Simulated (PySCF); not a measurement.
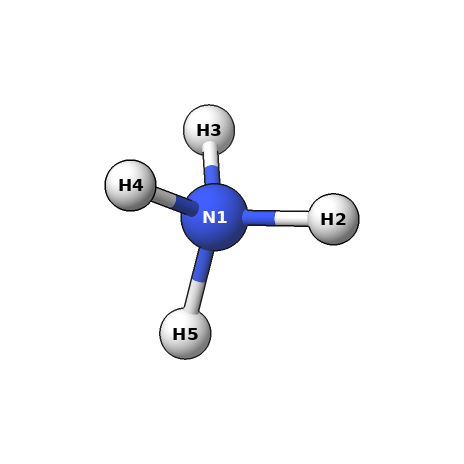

Atoms carry their numbers in the input. Charge +1, singlet. The geometry was computed by an optimisation with PBE0-D3(BJ)/def2-SVP. No frequency run is at hand to confirm it as a minimum.

List the bonds and their lengths.

| bond | length (Å) | order |
| --- | --- | --- |
| N1–H2 | 1.030 | single |
| N1–H3 | 1.030 | single |
| N1–H4 | 1.030 | single |
| N1–H5 | 1.030 | single |

Cost: the PBE0-D3(BJ)/def2-SVP geometry optimisation behind this (5 atoms in its input) needed 2.9 s of wall time on one thread (processor not recorded).
